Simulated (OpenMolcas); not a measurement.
Run report: CH₅AlO, excited-state calculation (part 1 of 3)

The run: excited-state calculation of CH₅AlO, SMILES [CH3][AlH][OH]. Method and program: CASPT2/6-31G* (OpenMolcas 26.06).

The geometry comes from this level: PBE0-D4/def2-TZVP.

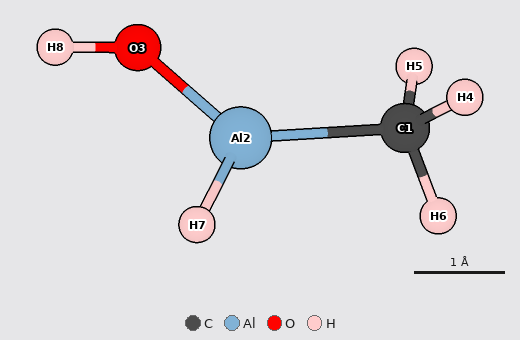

Figure 1. The structure (ball-and-stick view, seen at a tilt; atoms are numbered from 1 in the order of the input). Sticks mark near contacts.

## Input
```
&gateway
  coord
  8
  angstrom
  C       -0.777900       0.982200      -0.070900
  Al       0.579700      -0.394200      -0.239900
  O        0.544600      -1.676400       0.876800
  H       -0.325100       1.954500       0.149300
  H       -1.491400       0.755400       0.724300
  H       -1.335700       1.105000      -1.004800
  H        1.716800      -0.394500      -1.350200
  H        1.181200      -2.389100       0.859500
  basis=6-31G*
  group=NoSym

&seward

&rasscf
  fileorb=$CurrDir/step2.RasOrb
  spin=1
  nactel=2 0 0
  inactive=15
  ras2=2
  ciroot=3 3 1
  thrs=1e-10 0.0001 1e-05
  orblisting=Nothing
  orbappear=Compact

&caspt2
  xmultistate=all
  ipea=0
  shift=0.1
```

Run on 1 thread of Intel Xeon (Granite Rapids), 64 GiB of memory available, shared host.

Launch command:
```bash
export MOLCAS_MEM=1860
pymolcas step10.input > step10.log
```

## Output
```
--- Start Module: gateway ---

                                              &GATEWAY

                       available to each process: 1.9 GB of memory, 1 thread

++    Symmetry information:
      ---------------------

                    Character Table for C1

                             E
                    a        1  x, y, xy, Rz, z, xz, Ry, yz, Rx, I
--

++    Basis set information:
      ----------------------

      Basis set label: C.6-31G**....

      Electronic valence basis set:
      ------------------
      Associated Effective Charge   6.000000 au
      Associated Actual Charge      6.000000 au
      Nuclear Model: Point charge

      Shell  nPrim  nBasis  Cartesian Spherical Contaminant
         s      10       3        X
         p       4       2        X
         d       1       1        X

      Basis set label: AL.6-31G**....

      Electronic valence basis set:
      ------------------
      Associated Effective Charge  13.000000 au
      Associated Actual Charge     13.000000 au
      Nuclear Model: Point charge

      Shell  nPrim  nBasis  Cartesian Spherical Contaminant
         s      16       4        X
         p      10       3        X
         d       1       1        X

      Basis set label: O.6-31G**....

      Electronic valence basis set:
      ------------------
      Associated Effective Charge   8.000000 au
      Associated Actual Charge      8.000000 au
      Nuclear Model: Point charge

      Shell  nPrim  nBasis  Cartesian Spherical Contaminant
         s      10       3        X
         p       4       2        X
         d       1       1        X

      Basis set label: H.6-31G....

      Electronic valence basis set:
      ------------------
      Associated Effective Charge   1.000000 au
      Associated Actual Charge      1.000000 au
      Nuclear Model: Point charge

      Shell  nPrim  nBasis  Cartesian Spherical Contaminant
         s       4       2        X
--

++    Molecular structure info:
      -------------------------

                    ************************************************
                    **** Cartesian Coordinates / bohr, angstrom ****
                    ************************************************

     Center  Label                x              y              z                     x              y              z
        1      C1              -1.470018       1.856089      -0.133982             -0.777900       0.982200      -0.070900
        2      AL2              1.095474      -0.744930      -0.453345              0.579700      -0.394200      -0.239900
        3      O3               1.029145      -3.167937       1.656912              0.544600      -1.676400       0.876800
        4      H4              -0.614350       3.693470       0.282136             -0.325100       1.954500       0.149300
        5      H5              -2.818338       1.427499       1.368729             -1.491400       0.755400       0.724300
        6      H6              -2.524107       2.088147      -1.898797             -1.335700       1.105000      -1.004800
        7      H7               3.244282      -0.745497      -2.551508              1.716800      -0.394500      -1.350200
        8      H8               2.232144      -4.514745       1.624220              1.181200      -2.389100       0.859500

                    ***************************************
                    *    InterNuclear Distances / bohr    *
                    ***************************************

               1 C1            2 AL2           3 O3            4 H4            5 H5            6 H6
    1 C1       0.000000
    2 AL2      3.667294        0.000000
    3 O3       5.890157        3.213806        0.000000
    4 H4       2.069128        4.812881        7.188184        0.000000
    5 H5       2.063927        4.832942        6.000350        3.342584        0.000000
    6 H6       2.068702        4.818405        7.272901        3.313714        3.346603        0.000000
    7 H7       5.902314        3.003275        5.337213        6.528630        7.539597        6.459867
    8 H8       7.575276        4.451943        1.806147        8.790819        7.802750        8.867455

               7 H7            8 H8
    7 H7       0.000000
    8 H8       5.715624        0.000000

                    *******************************************
                    *    InterNuclear Distances / angstrom    *
                    *******************************************

               1 C1            2 AL2           3 O3            4 H4            5 H5            6 H6
    1 C1       0.000000
    2 AL2      1.940648        0.000000
    3 O3       3.116937        1.700673        0.000000
    4 H4       1.094935        2.546867        3.803823        0.000000
    5 H5       1.092183        2.557483        3.175249        1.768819        0.000000
    6 H6       1.094710        2.549790        3.848653        1.753542        1.770946        0.000000
    7 H7       3.123370        1.589265        2.824332        3.454802        3.989783        3.418414
    8 H8       4.008663        2.355867        0.955772        4.651901        4.129037        4.692455

               7 H7            8 H8
    7 H7       0.000000
    8 H8       3.024578        0.000000

                    **************************************
                    *    Valence Bond Angles / degree    *
                    **************************************
                          Atom centers                 Phi
                      4 H4       1 C1       5 H5       107.95
                      4 H4       1 C1       6 H6       106.42
                      5 H5       1 C1       6 H6       108.15
--

            Nuclear Potential Energy             98.97651957 au

--- Stop Module: gateway /rc=_RC_ALL_IS_WELL_ ---

--- Start Module: seward ---

                                              &SEWARD

                       available to each process: 1.9 GB of memory, 1 thread

               SEWARD will generate:
                  Multipole Moment integrals up to order  2
                  Kinetic Energy integrals
                  Nuclear Attraction integrals (point charge)
                  One-Electron Hamiltonian integrals
                  Velocity integrals
                  Orbital angular momentum around (  0.4648  -0.7753   0.1913 )
                  Velocity quadrupole around (  0.4648  -0.7753   0.1913 )
                  Two-Electron Repulsion integrals

                   Integrals are discarded if absolute value <: 1.00E-14
                   Integral cutoff threshold is set to       <: 1.00E-16

            Nuclear Potential Energy             98.97651957 au

      Basis set specifications :
      Symmetry species         a
      Basis functions           59

--- Stop Module: seward /rc=_RC_ALL_IS_WELL_ ---

--- Start Module: rasscf ---

                                              &RASSCF

                       available to each process: 1.9 GB of memory, 1 thread

      Header of the ONEINT file:
      --------------------------

      OrdInt status: non-squared

      Cartesian coordinates in angstrom:
      -----------------------------------------------------
      No.  Label        X            Y            Z
      -----------------------------------------------------
       1   C1        -0.77790000   0.98220000  -0.07090000
       2   AL2        0.57970000  -0.39420000  -0.23990000
       3   O3         0.54460000  -1.67640000   0.87680000
       4   H4        -0.32510000   1.95450000   0.14930000
       5   H5        -1.49140000   0.75540000   0.72430000
       6   H6        -1.33570000   1.10500000  -1.00480000
       7   H7         1.71680000  -0.39450000  -1.35020000
       8   H8         1.18120000  -2.38910000   0.85950000
      -----------------------------------------------------
      Nuclear repulsion energy =   98.97651957

++    Wave function specifications:
      -----------------------------

      Number of closed shell electrons          30
      Number of electrons in active shells       2
      Max number of holes in RAS1 space          0
      Max nr of electrons in RAS3 space          0
      Number of inactive orbitals               15
      Number of active orbitals                  2
      Number of secondary orbitals              42
      Spin quantum number                      0.0
      State symmetry                             1
--

++    Orbital specifications:
      -----------------------

      Symmetry species                           1
                                                 a
      Frozen orbitals                            0
      Inactive orbitals                         15
      Active orbitals                            2
      RAS1 orbitals                              0
      RAS2 orbitals                              2
      RAS3 orbitals                              0
      Secondary orbitals                        42
      Deleted orbitals                           0
      Number of basis functions                 59
--

++    CI expansion specifications:
      ----------------------------

      Number of CSFs                             3
      Number of spin combinations                3
      Number of determinants                     4
      Number of root(s) required                 3
      Root chosen for geometry opt.              3
      CI roots used                              1     2     3
      weights                                0.333 0.333 0.333
      highest root included in the CI            3
      max. size of the explicit Hamiltonian      3
--

++    Optimization specifications:
      ----------------------------

      RASSCF algorithm: Conventional
      Maximum number of macro iterations       200
      Maximum number of SX iterations          100
      Threshold for RASSCF energy            1.000E-10
      Threshold for max MO rotation          1.000E-04
      Threshold for max BLB element          1.000E-05
      Level shift parameter                  5.000E-01
      Make Quasi-Newton update
--

      The MO-coefficients are taken from the file:
      step2.RasOrb
      Title: RASSCF average (pseudo-natural) orbitals

      Total molecular charge    0.00

      ************************************************************************************************************************
      *                                            Wave function control section                                             *
      ************************************************************************************************************************

                                         RASSCF iterations: Energy and convergence statistics
                                         ----------------------------------------------------

          iter iter root      energy       change     param      element    value   shift minimum  type update hh:mm:ss
 Nr of preliminary CI iterations:   1
        1   1    3    0  -357.28865528    0.00E+00  -2.84E-06   15  19 1 -4.64E-06   0.21   0.00    SX    NO    0:00:00
        2   1    3    0  -357.28865528   -1.65E-10* -2.16E-06   15  19 1 -2.51E-06   0.21   0.00    SX    NO    0:00:00
        3   1    3    0  -357.28865528   -5.45E-11  -1.44E-06   15  19 1 -1.58E-06   0.21   0.00    SX    NO    0:00:00
        4   1    3    0  -357.28865528   -2.47E-11  -1.41E-06   15  19 1 -8.81E-07   0.21   0.00    SX    NO    0:00:00
      Convergence after  4 iterations
        5   1    3    0  -357.28865528   -1.45E-11  -1.41E-06   14  17 1 -6.83E-07   0.21   0.00    SX    NO    0:00:00

      ************************************************************************************************************************
                                                      Wave function printout:
                       occupation of active orbitals, and spin coupling of open shells (u,d: Spin up or down)
      ************************************************************************************************************************

      Note: transformation to natural orbitals
      has been made, which may change the order of the CSFs.

      printout of CI-coefficients larger than  0.05 for root  1
      energy=    -357.580212
      conf/sym  11     Coeff  Weight
             1  20   0.85194 0.72581
             2  ud  -0.50541 0.25544
             3  02   0.13694 0.01875

      printout of CI-coefficients larger than  0.05 for root  2
      energy=    -357.329765
      conf/sym  11     Coeff  Weight
             1  20   0.49985 0.24985
             2  ud   0.70702 0.49987
             3  02  -0.50028 0.25028

      printout of CI-coefficients larger than  0.05 for root  3
      energy=    -356.955989
      conf/sym  11     Coeff  Weight
             1  20   0.15603 0.02434
             2  ud   0.49466 0.24469
             3  02   0.85496 0.73096

      Natural orbitals and occupation numbers for root  1
      sym 1:   1.999756   0.000244

      Natural orbitals and occupation numbers for root  2
      sym 1:   0.999384   1.000616

      Natural orbitals and occupation numbers for root  3
      sym 1:   0.000244   1.999756
```

Time and hardware: the OpenMolcas run behind this (8 atoms in its input) took 2.5 s of wall time on one thread of Intel Xeon 6975P-C (Granite Rapids). The machine was shared, so the time is rough.
